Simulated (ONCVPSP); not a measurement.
**Nitrogen: generating and testing an ONCV potential**

Task: generate the file, and judge it by its errors in other configurations, its logarithmic derivatives, its ghosts and its cutoff.

Program: ONCVPSP 4.0.1.1 (patched build). Reference atom: PBEsol, scalar-relativistic, spherical and spin-unpolarised. All values are calculated.

## (1) The design

Typed settings, in words:

* element: nitrogen (N, Z = 7)
* type: optimised norm-conserving Vanderbilt (ONCV)
* frozen core: [He]
* valence charge: 5
* reference configuration: 2s2 2p3
* partial waves: 2s: rc 1.10 bohr, ncon 4, nbas 8, qcut 5.3 1/bohr, 1 projector; 2p: rc 1.60 bohr, ncon 4, nbas 9, qcut 8.7 1/bohr, 3 projectors, debl 2.1 Ha; d scattering state at 0.19 Ha: rc 1.25 bohr, ncon 4, nbas 7, qcut 6.6 1/bohr, 1 projector
* local potential: polynomial inside 0.95 bohr (lpopt 5, dvloc0 0 Ha)
* core correction: Teter function, fcfact 3.5, rcfact 1.5

An earlier all-electron run gives the scale for the radii.

All-electron outer shells of the reference configuration (PBEsol, scalar-relativistic, ld1.x):

```json
{"shell": "1s", "level (eV)": "-383.09", "outermost node (bohr)": "–", "outermost maximum (bohr)": "0.15"}
{"shell": "2s", "level (eV)": "-18.46", "outermost node (bohr)": "0.32", "outermost maximum (bohr)": "1.02"}
{"shell": "2p", "level (eV)": "-7.04", "outermost node (bohr)": "–", "outermost maximum (bohr)": "0.98"}
```

## (2) Generation

File N.dat:

```
# ATOM AND REFERENCE CONFIGURATION
# atsym  z   nc   nv     iexc    psfile
  N 7.00    1    2  -116133      upf
#
#   n    l    f
    1    0    2.00
    2    0    2.00
    2    1    3.00
#
# PSEUDOPOTENTIAL AND OPTIMIZATION
# lmax
    2
#
#   l,   rc,      ep,       ncon, nbas, qcut
    0    1.10    0.00    4    8    5.30
    1    1.60    0.00    4    9    8.70
    2    1.25    0.19    4    7    6.60
#
# LOCAL POTENTIAL
# lloc, lpopt,  rc(5),   dvloc0
    4    5    0.95    0.00
#
# VANDERBILT-KLEINMAN-BYLANDER PROJECTORs
# l, nproj, debl
    0    1    1.20
    1    3    2.10
    2    1    3.00
#
# MODEL CORE CHARGE
# icmod, fcfact, rcfact
    3    3.50    1.50
#
# LOG DERIVATIVE ANALYSIS
# epsh1, epsh2, depsh
   -2.00    5.00    0.02
#
# OUTPUT GRID
# rlmax, drl
    6.00    0.01
#
# TEST CONFIGURATIONS
# ncnf
    4
# nvcnf
#   n    l    f
    2
    2    0    2.00
    2    1    2.00
#
    2
    2    0    2.00
    2    1    1.00
#
    2
    2    0    2.00
    2    1    0.00
#
    2
    2    0    1.00
    2    1    0.00
#
```

Command:

```
$ oncvpsp.x < N.dat > N.out
```

Output in N.out (without the consistency checks and plot data):

```text
ONCVPSP  (Optimized Norm-Conservinng Vanderbilt PSeudopotential)
scalar-relativistic version 4.0.1.1, modified

#   n    l    f        energy (Ha)
    1    0    2.00    -1.4078261E+01
    2    0    2.00    -6.7823740E-01
    2    1    3.00    -2.5857614E-01

Reference configufation results
  iterations    23
  all-electron total energy (Ha)   -5.42417131D+01

Begin loop to  construct optimized pseudo wave functions
and semi-local pseudopoentials for all angular momenta

Calculating optimized projector #   1

 for l=   0

    Fraction of norm inside rc  0.410096
    Optimizing pswf for qcut=   5.31 a_B^-1,  ecut=  14.12 Ha
    Residual kinetic energy error=  6.78D-03 Ha

    Energy error per electron        Cutoff
         Ha          eV             Ha
         0.01000     0.27211       12.36
         0.00100     0.02721       72.94
         0.00010     0.00272      139.36
         0.00001     0.00027      168.52

   Wellstate for l =  1  n =  4
     eigenvalue =   1.8414
     asymptotic potential =   2.3414
     half-point radius =  3.7012

   Wellstate for l =  1  n =  5
     eigenvalue =   3.9414
     asymptotic potential =   4.4414
     half-point radius =  3.4166

Calculating optimized projector #   1

 for l=   1

    Fraction of norm inside rc  0.646139
    Optimizing pswf for qcut=   8.70 a_B^-1,  ecut=  37.82 Ha
    Residual kinetic energy error=  4.66D-07 Ha

    Energy error per electron        Cutoff
         Ha          eV             Ha
         0.01000     0.27211       18.34
         0.00100     0.02721       24.44
         0.00010     0.00272       29.25
         0.00001     0.00027       33.10

Calculating optimized projector #   2

 for l=   1

    Fraction of norm inside rc  0.116638
    Optimizing pswf for qcut=   8.70 a_B^-1,  ecut=  37.82 Ha
    Residual kinetic energy error=  4.14D-06 Ha

    Energy error per electron        Cutoff
         Ha          eV             Ha
         0.01000     0.27211       19.74
         0.00100     0.02721       26.52
         0.00010     0.00272       31.94
         0.00001     0.00027       36.32

Calculating optimized projector #   3

 for l=   1

    Fraction of norm inside rc  0.131999
    Optimizing pswf for qcut=   8.70 a_B^-1,  ecut=  37.82 Ha
    Residual kinetic energy error=  3.06D-05 Ha

    Energy error per electron        Cutoff
         Ha          eV             Ha
         0.01000     0.27211       23.19
         0.00100     0.02721       30.03
         0.00010     0.00272       35.37
         0.00001     0.00027       45.92

   Wellstate for l =  2  n =  3
     eigenvalue =   0.1900
     asymptotic potential =   0.6900
     half-point radius = 10.9812

Calculating optimized projector #   1

 for l=   2

    Fraction of norm inside rc  0.000886
    Optimizing pswf for qcut=   6.59 a_B^-1,  ecut=  21.75 Ha
    Residual kinetic energy error=  1.46D-06 Ha

    Energy error per electron        Cutoff
         Ha          eV             Ha
         0.01000     0.27211        0.63
         0.00100     0.02721        2.31
         0.00010     0.00272        7.02
         0.00001     0.00027       14.76

Construct Vanderbilt / Kleinmman-Bylander projectors

B matrix Hermiticity error, ll=   1
   1   2   -6.9957E-05
   1   3    6.9679E-05
   2   3    6.6613E-05

  Orthonormal projector coefficients -3.3968E+00 -1.5819E+00 -3.5681E-01

Model core correction analysis
  based on d2Exc/dn_idn_j

d2excae - all-electron derivatives

   -5.137054D-02   -4.431675D-02
   -4.431933D-02   -4.249238D-02

d2excps - pseudofunction derivatives with no core correction

   -5.133464D-02   -4.629311D-02
   -4.629431D-02   -4.439113D-02

rms 2nd derivative error    1.689165E-03

rmatch, rhocmatch    0.4580    5.6833

Teter function model core charge with specified parameters

d2excps - pseudofunction derivatives with core correction

   -4.918638D-02   -4.496425D-02
   -4.496548D-02   -4.307331D-02

rms 2nd derivative error    1.219098E-03

Pseudoatom total energy   -9.619254

Diagnostic tests using Vanderbilt-Kleinman-Bylander pseudopotentials
  1 or more projectors used as specified by nproj input data

   l    rcore       rmatch      e in        delta e   norm test  slope test

   0   1.1035545   1.1370608  -0.6782374  -0.0000098   0.9999985   1.0000330

   1   1.6086685   1.6575111  -0.2585761  -0.0000031   1.0000336   1.0000389
   1   1.6086685   1.6575111   1.8414239   0.0000171   1.0001077   1.0001077
   1   1.6086685   1.6575111   3.9414239   0.0000405   1.0001991   1.0001991

   2   1.2512710   1.2892623   0.1900000   0.0000184   1.0000013   1.0000013

 Testing for bound ghosts
   n   l    E NL Schr. Eq   E Basis Diag.   E Cutoff

   1   0       -0.678247       -0.657838    153.43

   2   1       -0.258579       -0.253856    192.96

 Testing for highly-localized positive-energy ghosts
       l    <radius>/rc     E Basis Diag.   E Cutoff

Test configuration 0

   n   l     f        eae           eps        diff
   1   0  2.0000  -14.07826094
   2   0  2.0000   -0.67823740   -0.67824717   -9.77D-06
   2   1  3.0000   -0.25857614   -0.25857920   -3.06D-06

    Total energies and differences
      AE_ref= -5.42417131D+01  AE_tst= -5.42417131D+01  dif=  0.00D+00
      PS_ref= -9.61925368D+00  PS_tst= -9.61925368D+00  dif= -5.33D-15
      PSP excitation error=  5.33D-15

Test configuration 1

   n   l     f        eae           eps        diff
   1   0  2.0000  -14.70031204
   2   0  2.0000   -1.18720198   -1.18685185    3.50D-04
   2   1  2.0000   -0.75697434   -0.75461099    2.36D-03

    Total energies and differences
      AE_ref= -5.42417131D+01  AE_tst= -5.37448299D+01  dif=  4.97D-01
      PS_ref= -9.61925368D+00  PS_tst= -9.12317625D+00  dif=  4.96D-01
      PSP excitation error=  8.06D-04

Test configuration 2

   n   l     f        eae           eps        diff
   1   0  2.0000  -15.51414266
   2   0  2.0000   -1.79931263   -1.79558908    3.72D-03
   2   1  1.0000   -1.37310305   -1.36146325    1.16D-02

    Total energies and differences
      AE_ref= -5.42417131D+01  AE_tst= -5.26887532D+01  dif=  1.55D+00
      PS_ref= -9.61925368D+00  PS_tst= -8.07325178D+00  dif=  1.55D+00
      PSP excitation error=  6.96D-03

Test configuration 3

   n   l     f        eae           eps        diff
   1   0  2.0000  -16.50284249
   2   0  2.0000   -2.49361961   -2.47953870    1.41D-02

    Total energies and differences
      AE_ref= -5.42417131D+01  AE_tst= -5.09657752D+01  dif=  3.28D+00
      PS_ref= -9.61925368D+00  PS_tst= -6.37201710D+00  dif=  3.25D+00
      PSP excitation error=  2.87D-02

Test configuration 4

psatom: WARNING lschvkbb convergence error n,l,iter=   2   1   4
ea(ii),et,emin,emax -2.826089E-01 -3.108698E-01 -3.108698E-01 -3.108698E-01
run_config: WARNING for fully non-local PS atom, stg. 1
 WARNING no output for configuration 5
```

Wall time 2.3 s (1 thread of Intel Xeon 6975P-C, shared host).

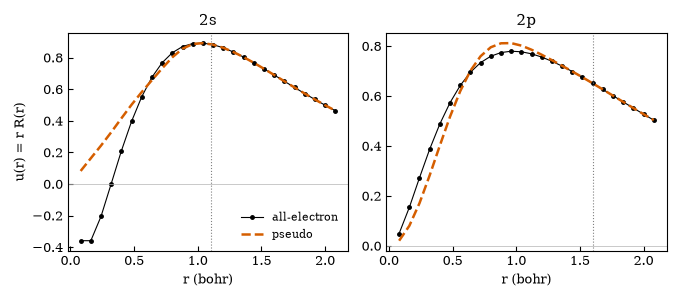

Bound waves of the atom and their pseudo partners (2s, 2p), with the matching radii dotted. The curves join 26 sampled radii.

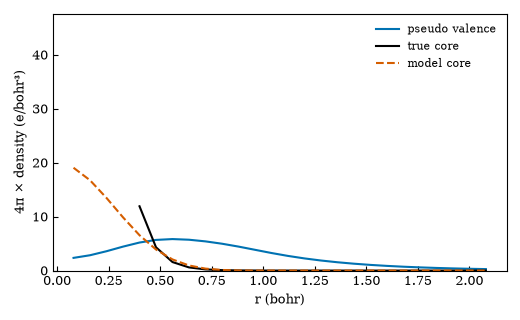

Valence density, true core and model core. The true core is left out near the nucleus, where the program caps it.

## (3) Transferability, from the output's test configurations

1 test gave no usable energy difference (2s1 2p0).

The tests as a table, with energies relative to 2s2 2p3.

```tsv
valence configuration	charge	ΔE all-electron (eV)	error AE − PS (meV)
2s2 2p2	+1	13.521	+22
2s2 2p1	+2	42.258	+189
2s2 2p0	+3	89.143	+781
```

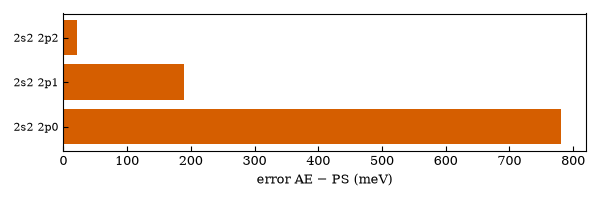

Error of the potential in each test configuration.

## (4) Does it scatter like the atom?

Taken from the files of the generation run. The phase is arctan(r·R′/R) of the radial function R, unwrapped, with energies in Ha. A pole is an energy at which the radial function vanishes at the test radius. The pseudo phase is shifted by a multiple of π to meet the all-electron one at the reference energy. Levels narrower than the energy grid can be missing from the poles. The last column is the largest difference on the grid between −0.5 and +0.5 Ha.

| channel | radius (bohr) | reference (Ha) | poles AE | poles PS | window around the reference with phases within 0.05 rad (Ha) | largest difference near zero (rad) |
| --- | --- | --- | --- | --- | --- | --- |
| s | 1.12 | -0.68 | 3.17 | 2.79 | below 3.5 | 0.003 |
| p | 1.63 | -0.26 | 0.52 | 0.52 | the whole range | 0.000 |
| d | 1.27 | 0.19 | none | none | the whole range | 0.000 |

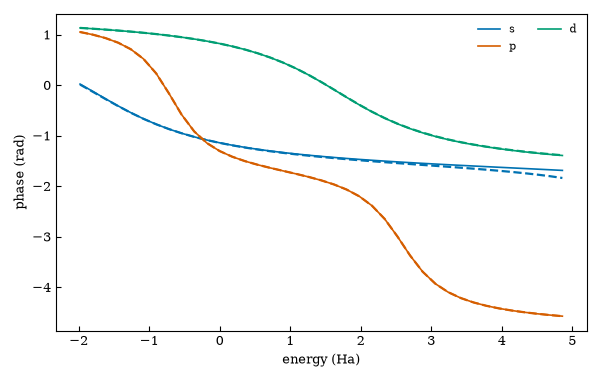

All-electron (solid) and pseudo (dashed) phases against energy.

## (5) Convergence and ghost test

From the same output: the cutoffs (Ha) at which the residual kinetic energy of the hardest occupied pseudo-wave falls to 1 and 0.1 mHa per electron are 73 Ha and 139 Ha.

The program's own ghost test: no bound ghost flagged; no localised positive-energy state flagged.

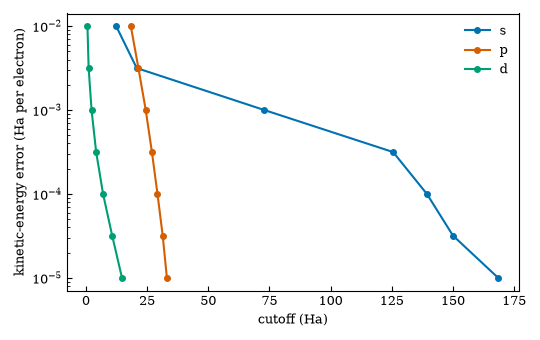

Convergence profile of the first projector's wave in each channel.

## (6) What came out

```
                                                quantity                                    value
  cutoffs for 1 and 0.1 mHa per electron, occupied waves                         73 Ha and 139 Ha
                                            bound ghosts                               none found
                                          GHOST(+) flags                       none at low energy
                            largest test error (AE − PS)  +781 meV, for 2s2 2p0 (1 test unsolved)
largest phase difference near zero energy, channels read                                0.003 rad
 rms error of d²Exc/dn², without and with the model core                        1.69 and 1.22 mHa
```

What this shows: The worst unpolarised test, 2s2 2p0, is off by 781 meV on 89.1 eV; by total energies transferability rates as poor. That test lies far up in energy; among those under 40 eV, nearer to bonding, the largest error is 22 meV. Of the tests 1 gave no usable energy difference, which is a warning in itself. By its cutoff, 73 Ha for the looser tolerance, it is very hard. At the looser tolerance the 2s wave is the slowest; 2p needs 24 Ha. The program's ghost test flags no bound state. Near zero energy the phases of the channels with partial waves agree within 0.003 rad. All of this concerns the isolated atom, not yet a solid.
